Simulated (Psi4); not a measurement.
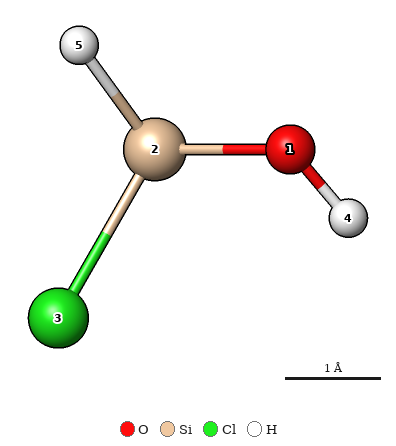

The structure (ball-and-stick view, seen on its broad side; atoms are numbered from 1 in the order of the input).

# Run report: SiH₂ClO, property calculation

SiH₂ClO, multiplicity 2, SMILES O[SiH]Cl, computed with B3LYP/def2-TZVP, UKS (Psi4 1.11).

The geometry comes from this level: PBE0-D4/def2-TZVP.

**Input file (clh2osi.inp)**
```
memory 1.6 GB

molecule geom {
  0 2
  O     -0.806100    -0.432000    -0.746500
  Si    -0.092300     0.479800     0.414000
  Cl     1.606600    -0.440800     1.143600
  H     -1.024100    -1.343200    -0.540000
  H      0.316000     1.736300    -0.271100
  symmetry c1
}

set globals {
  reference            uks
  puream               true
  scf_type             df
  dft_radial_points    99
  dft_spherical_points 590
  df_basis_scf         def2-universal-jkfit
  maxiter              150
}

E, wfn = energy("b3lyp/def2-TZVP", return_wfn=True)
oeprop(wfn, "DIPOLE", "QUADRUPOLE", "MULLIKEN_CHARGES", "LOWDIN_CHARGES", title="B3LYP")
```

Hardware: 1 thread of AMD EPYC (Zen 4), 16 GiB of memory available, shared host.

Run as:
```bash
psi4 clh2osi.inp clh2osi.out -n 1
```

**The program's output**
```
Psi4 1.11 release

   => Loading Basis Set <=

    Name: DEF2-TZVP
    Role: ORBITAL
    Keyword: BASIS

         ---------------------------------------------------------
                                   SCF
                              UKS Reference
                        1 Threads,   1525 MiB Core
         ---------------------------------------------------------

  ==> Geometry <==

    Molecular point group: c1
    Full point group: C1

    Geometry (in Angstrom), charge = 0, multiplicity = 2:

       Center              X                  Y                   Z               Mass
    ------------   -----------------  -----------------  -----------------  -----------------
         O           -1.300089042646    -0.326948714374    -1.225958125146    15.994914619570
         SI          -0.586289042646     0.584851285626    -0.065458125146    27.976926534650
         CL           1.112610957354    -0.335748714374     0.664141874854    34.968852682000
         H           -1.518089042646    -1.238148714374    -1.019458125146     1.007825032230
         H           -0.177989042646     1.841351285626    -0.750558125146     1.007825032230

  Running in c1 symmetry.

  Rotational constants: A =      0.75516  B =      0.13693  C =      0.11878 [cm^-1]
  Rotational constants: A =  22639.08095  B =   4105.17035  C =   3560.94720 [MHz]
  Nuclear repulsion =  141.009384922701543

  Charge       = 0
  Multiplicity = 2
  Electrons    = 41
  Nalpha       = 21
  Nbeta        = 20

  ==> Algorithm <==

  SCF Algorithm Type is DF.
  DIIS enabled.
  MOM disabled.
  Fractional occupation disabled.
  Guess Type is SAD.
  Energy threshold   = 1.00e-06
  Density threshold  = 1.00e-06
  Integral threshold = 1.00e-12

  ==> Primary Basis <==

  Basis Set: DEF2-TZVP
    Blend: DEF2-TZVP
    Number of shells: 45
    Number of basis functions: 117
    Number of Cartesian functions: 132
    Spherical Harmonics?: true
    Max angular momentum: 3

  ==> DFT Potential <==

   => LibXC <=

    Version 7.1.2

   => Composite Functional: B3LYP <=

    B3LYP Hyb-GGA Exchange-Correlation Functional

    Deriv               =              1
    GGA                 =           TRUE
    Meta                =          FALSE

    Exchange Hybrid     =           TRUE
    MP2 Hybrid          =          FALSE

   => Exchange Functionals <=

    0.0800   Slater exchange
    0.7200         Becke 88

   => Exact (HF) Exchange <=

    0.2000               HF

   => Correlation Functionals <=

    0.1900   Vosko, Wilk & Nusair (VWN5_RPA)
    0.8100   Lee, Yang & Parr

   => LibXC Density Thresholds  <==

    XC_HYB_GGA_XC_B3LYP:  1.00E-15

   => Molecular Quadrature <=

    Radial Scheme          =       TREUTLER
    Pruning Scheme         =           NONE
    Nuclear Scheme         =       TREUTLER

    Blocking Scheme        =         OCTREE
    BS radius alpha        =              1
    Pruning alpha          =              1
    Radial Points          =             99
    Spherical Points       =            590
    Total Points           =         278826
    Total Blocks           =           2076
    Max Points             =            256
    Max Functions          =            114
    Weights Tolerance      =       1.00E-15

   => Loading Basis Set <=

    Name: DEF2-UNIVERSAL-JKFIT
    Role: JKFIT
    Keyword: DF_BASIS_SCF

  ==> Integral Setup <==

  DFHelper Memory: AOs need 0.040 GiB; user supplied 0.407 GiB.
  SCF_SUBTYPE=INCORE selected. In-core MEM_DF algorithm will be used.
  Using in-core AOs.

  ==> MemDFJK: Density-Fitted J/K Matrices <==

    J tasked:                   Yes
    K tasked:                   Yes
    wK tasked:                   No
    Memory [MiB]:               416
    Algorithm:                 Core
    Schwarz Cutoff:           1E-12
    Mask sparsity (%):       2.7760
    Fitting Condition:        1E-10

   => Auxiliary Basis Set <=

  Basis Set: DEF2-UNIVERSAL-JKFIT
    Blend: DEF2-UNIVERSAL-JKFIT
    Number of shells: 113
    Number of basis functions: 369
    Number of Cartesian functions: 443
    Spherical Harmonics?: true
    Max angular momentum: 4

  Cached 100.0% of DFT collocation blocks in 0.711 [GiB].

  Minimum eigenvalue in the overlap matrix is 3.2870863088E-03.
  Reciprocal condition number of the overlap matrix is 6.1599630390E-04.
    Using symmetric orthogonalization.

  ==> Pre-Iterations <==

  SCF Guess: Superposition of Atomic Densities via on-the-fly atomic UHF (no occupation information).

   -------------------------
    Irrep   Nso     Nmo
   -------------------------
     A        117     117
   -------------------------
    Total     117     117
   -------------------------

  ==> Iterations <==

                           Total Energy        Delta E     RMS |[F,P]|

   @DF-UKS iter SAD:  -825.87649252669382   -8.25876e+02   0.00000e+00
   @DF-UKS iter   1:  -826.04073162816019   -1.64239e-01   6.96272e-03 ADIIS/DIIS
   @DF-UKS iter   2:  -825.39787620300660    6.42855e-01   1.23229e-02 ADIIS/DIIS
   @DF-UKS iter   3:  -826.24438318968919   -8.46507e-01   1.65905e-03 ADIIS/DIIS
   @DF-UKS iter   4:  -826.25860926728171   -1.42261e-02   4.01912e-04 ADIIS/DIIS
   @DF-UKS iter   5:  -826.25948181636238   -8.72549e-04   9.98469e-05 DIIS
   @DF-UKS iter   6:  -826.25954448551806   -6.26692e-05   2.61448e-05 DIIS
   @DF-UKS iter   7:  -826.25954866216671   -4.17665e-06   1.05855e-05 DIIS
   @DF-UKS iter   8:  -826.25954950647383   -8.44307e-07   3.39605e-06 DIIS
   @DF-UKS iter   9:  -826.25954960257468   -9.61008e-08   7.13406e-07 DIIS
  Energy and wave function converged.

  ==> Post-Iterations <==

   Electrons on quadrature grid:
      Nalpha   =   21.0000004422 ; deviation = 4.422e-07
      Nbeta    =   20.0000004541 ; deviation = 4.541e-07
      Ntotal   =   41.0000008963 ; deviation = 8.963e-07

   @Spin Contamination Metric:   2.000209499E-03
   @S^2 Expected:                7.500000000E-01
   @S^2 Observed:                7.520002095E-01
   @S   Expected:                5.000000000E-01
   @S   Observed:                5.000000000E-01

    Orbital Energies [Eh]
    ---------------------

    Alpha Occupied:

       1A   -101.521793     2A    -66.169523     3A    -19.157728
       4A     -9.455572     5A     -7.214653     6A     -7.210005
       7A     -7.209576     8A     -5.325370     9A     -3.685690
      10A     -3.683776    11A     -3.681342    12A     -1.036266
      13A     -0.833208    14A     -0.586591    15A     -0.478864
      16A     -0.418663    17A     -0.397193    18A     -0.376097
      19A     -0.341840    20A     -0.334594    21A     -0.220428

    Alpha Virtual:

      22A     -0.005181    23A      0.016272    24A      0.057291
      25A      0.065609    26A      0.152008    27A      0.153162
      28A      0.163774    29A      0.188279    30A      0.217583
      31A      0.223818    32A      0.248614    33A      0.286112
      34A      0.340079    35A      0.357111    36A      0.363368
      37A      0.392231    38A      0.411905    39A      0.438148
      40A      0.469779    41A      0.485497    42A      0.526610
      43A      0.559544    44A      0.564621    45A      0.601517
      46A      0.614438    47A      0.648281    48A      0.724186
      49A      0.896204    50A      0.919736    51A      0.935319
      52A      0.950395    53A      0.968553    54A      0.993106
      55A      1.040709    56A      1.050601    57A      1.092429
      58A      1.138476    59A      1.172135    60A      1.231875
      61A      1.242833    62A      1.293944    63A      1.385217
      64A      1.423480    65A      1.562757    66A      1.603063
      67A      1.676410    68A      1.732772    69A      1.758672
      70A      1.795453    71A      1.820067    72A      1.848702
      73A      1.857268    74A      1.930465    75A      1.950672
      76A      2.021585    77A      2.076560    78A      2.090156
      79A      2.109944    80A      2.152144    81A      2.180507
      82A      2.206056    83A      2.217161    84A      2.220030
      85A      2.262774    86A      2.296145    87A      2.412761
      88A      2.469567    89A      2.515033    90A      2.630188
      91A      2.661390    92A      2.707369    93A      2.833035
      94A      2.875472    95A      3.319271    96A      3.782747
      97A      5.100957    98A      5.109074    99A      5.143443
     100A      5.173096   101A      5.380909   102A      5.424006
     103A      6.038170   104A      6.130996   105A      6.199678
     106A      6.337749   107A      6.439111   108A      6.496300
     109A      6.534616   110A      6.810275   111A      6.968147
     112A     10.541151   113A     10.692471   114A     10.702839
     115A     11.225598   116A     24.790175   117A     43.384778

    Beta Occupied:

       1A   -101.520875     2A    -66.166135     3A    -19.154742
       4A     -9.454736     5A     -7.212948     6A     -7.209064
       7A     -7.208520     8A     -5.321304     9A     -3.681516
      10A     -3.679106    11A     -3.676346    12A     -1.029744
      13A     -0.828239    14A     -0.580060    15A     -0.467180
      16A     -0.408989    17A     -0.382564    18A     -0.366776
      19A     -0.334760    20A     -0.332386

    Beta Virtual:

      21A     -0.105991    22A      0.002425    23A      0.027962
      24A      0.067677    25A      0.075026    26A      0.155606
      27A      0.163246    28A      0.176324    29A      0.194420
      30A      0.230918    31A      0.235636    32A      0.259517
      33A      0.302831    34A      0.348311    35A      0.359352
      36A      0.369255    37A      0.396612    38A      0.419152
      39A      0.447519    40A      0.474894    41A      0.488879
      42A      0.532939    43A      0.566236    44A      0.571576
      45A      0.609014    46A      0.622742    47A      0.654856
      48A      0.727686    49A      0.909341    50A      0.926259
      51A      0.948179    52A      0.968415    53A      0.984437
      54A      1.009579    55A      1.049747    56A      1.076064
      57A      1.103240    58A      1.154923    59A      1.190491
      60A      1.244886    61A      1.264926    62A      1.310156
      63A      1.391772    64A      1.434955    65A      1.567914
      66A      1.609089    67A      1.679340    68A      1.736139
      69A      1.761606    70A      1.803212    71A      1.826641
      72A      1.854818    73A      1.862752    74A      1.935468
      75A      1.960892    76A      2.029411    77A      2.080109
      78A      2.094675    79A      2.113569    80A      2.156832
      81A      2.189042    82A      2.210254    83A      2.220373
      84A      2.225205    85A      2.267192    86A      2.299356
      87A      2.417236    88A      2.477471    89A      2.519004
      90A      2.641074    91A      2.666681    92A      2.712296
      93A      2.841757    94A      2.879440    95A      3.323768
      96A      3.784710    97A      5.106260    98A      5.114423
      99A      5.149376   100A      5.178574   101A      5.384071
     102A      5.427765   103A      6.055141   104A      6.135767
     105A      6.204420   106A      6.345439   107A      6.447611
     108A      6.503185   109A      6.541963   110A      6.817059
     111A      6.970775   112A     10.546461   113A     10.694905
     114A     10.703630   115A     11.229592   116A     24.791563
     117A     43.387752

    Final Occupation by Irrep:
              A
    DOCC [    20 ]
    SOCC [     1 ]
    NA   [    21 ]
    NB   [    20 ]

  @DF-UKS Final Energy:  -826.25954960257468

   => Energetics <=

    Nuclear Repulsion Energy =            141.0093849227015426
    One-Electron Energy =               -1422.5329020740844044
    Two-Electron Energy =                 502.5014134974400122
    DFT Exchange-Correlation Energy =     -47.2374459486319083
    Empirical Dispersion Energy =           0.0000000000000000
    VV10 Nonlocal Energy =                  0.0000000000000000
    Total Energy =                       -826.2595496025746797

  UHF NO Occupations:
  HONO-2 :   19  A 1.9998618
  HONO-1 :   20  A 1.9992921
  HONO-0 :   21  A 1.0000000
  LUNO+0 :   22  A 0.0007079
  LUNO+1 :   23  A 0.0001382
  LUNO+2 :   24  A 0.0000857
  LUNO+3 :   25  A 0.0000214

Computation Completed

Properties will be evaluated at   0.000000,   0.000000,   0.000000 [a0]

Properties computed using the SCF density matrix

 Multipole Moments:

 ------------------------------------------------------------------------------------
     Multipole            Electronic (a.u.)      Nuclear  (a.u.)        Total (a.u.)
 ------------------------------------------------------------------------------------

 L = 1.  Multiply by 2.5417464519 to convert [e a0] to [Debye]
 Dipole X            :          2.1927303           -2.6275711           -0.4348408
 Dipole Y            :         -1.1499764            0.8840190           -0.2659574
 Dipole Z            :          2.3296209           -2.2746315            0.0549894
 Magnitude           :                                                    0.5126829

 ------------------------------------------------------------------------------------

	total time  =         13 seconds =       0.22 minutes

Properties will be evaluated at   0.000000,   0.000000,   0.000000 [a0]

Properties computed using the B3LYP density matrix

 Multipole Moments:

 ------------------------------------------------------------------------------------
     Multipole            Electronic (a.u.)      Nuclear  (a.u.)        Total (a.u.)
 ------------------------------------------------------------------------------------

 L = 1.  Multiply by 2.5417464519 to convert [e a0] to [Debye]
 Dipole X            :          2.1927303           -2.6275711           -0.4348408
 Dipole Y            :         -1.1499764            0.8840190           -0.2659574
 Dipole Z            :          2.3296209           -2.2746315            0.0549894
 Magnitude           :                                                    0.5126829

 L = 2.  Multiply by 1.3450342976 to convert [e a0^2] to [Debye ang]
 Quadrupole XX       :       -172.7643261          148.9661401          -23.7981860
 Quadrupole XY       :         23.7710810          -22.1355607            1.6355203
 Quadrupole XZ       :        -99.0279322           98.3156159           -0.7123163
 Quadrupole YY       :        -65.9669041           44.5805564          -21.3863477
 Quadrupole YZ       :          5.2293099           -4.4277775            0.8015324
 Quadrupole ZZ       :       -101.2743463           75.6524406          -25.6219057
 Traceless XX        :        -59.4291339           59.2330944           -0.1960395
 Traceless YY        :         47.3682881          -45.1524893            2.2157988
 Traceless ZZ        :         12.0608458          -14.0806051           -2.0197593

 ------------------------------------------------------------------------------------
  Mulliken Charges: (a.u.)
   Center  Symbol    Alpha    Beta     Spin     Total
       1     O     4.27306  4.20342  0.06964 -0.47647
       2    SI     7.16450  6.40863  0.75587  0.42687
       3    CL     8.66093  8.58146  0.07946 -0.24239
       4     H     0.33831  0.34048 -0.00217  0.32122
       5     H     0.56321  0.46601  0.09720 -0.02922

   Total alpha = 21.00000, Total beta = 20.00000, Total charge = -0.00000

  Lowdin Charges: (a.u.)
   Center  Symbol    Alpha    Beta     Spin     Total
       1     O     4.10188  4.01809  0.08379 -0.11997
       2    SI     7.48162  6.71624  0.76538 -0.19786
       3    CL     8.45117  8.36010  0.09107  0.18873
       4     H     0.41591  0.41041  0.00551  0.17368
       5     H     0.54942  0.49516  0.05425 -0.04458

  Total alpha = 21.00000, Total beta = 20.00000, Total charge = -0.00000

    Psi4 run time: 0:00:13.31
```

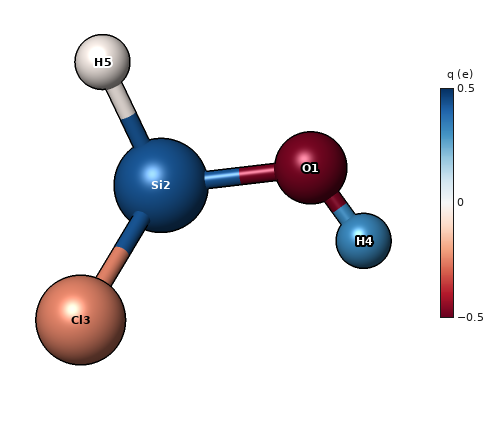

Mulliken charges, as the colour of each atom (ball-and-stick view, seen at a tilt; atoms are numbered from 1 in the order of the input). By element: O −0.48, Si +0.43, Cl −0.24 and H −0.03 to +0.32 e.

**Results in brief**

```tsv
quantity	value
outcome	converged
total energy	−826.259550 hartree
basis functions	117
⟨S²⟩	0.752
dipole moment	1.30 D
wall time	15 s
peak memory	0.99 GiB
```
